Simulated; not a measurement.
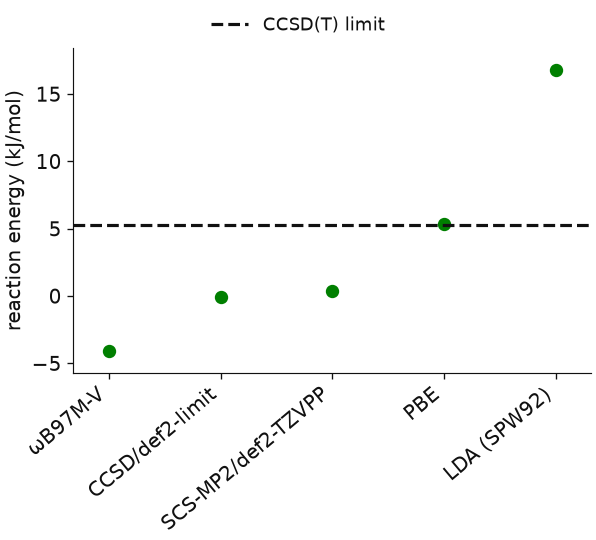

Electronic reaction energy of CH₄GeS (C[S][GeH]) [singlet] + HCl (Cl) → GeHCl ([Cl][GeH]) [singlet] + CH₄S (CS) (SMILES in brackets) at several levels (functionals in def2-TZVPP unless a basis is named), isolated molecules at PBE0-D4 triple-zeta geometries, minima by their frequencies, no zero-point or thermal terms. The line is frozen-core CCSD(T) at the basis limit (MP2 extrapolated from triple and quadruple zeta, plus CCSD(T) less MP2 in a smaller set). No dispersion term is added to PBE. The distance of SCS-MP2/def2-TZVPP to the limit includes basis error.

Which level comes closest to the line (CCSD(T) limit), and which misses most?

Answer. Closest PBE (5.4 kJ/mol), against 5.3 kJ/mol; farthest LDA (SPW92) (16.8 kJ/mol).

What do zero-point energy and temperature add?

Answer. Zero-point change 1.4 kJ/mol; at 298.15 K and 1 bar the CCSD(T) limit plus thermal terms gives an enthalpy of reaction of 5.1 and a free energy of −1.0 kJ/mol (harmonic PBE0-D4 modes, ideal gas).

Caveats: no scalar relativity up to krypton; outer-core shells are correlated without core-valence functions, which makes the correlated values less sure.
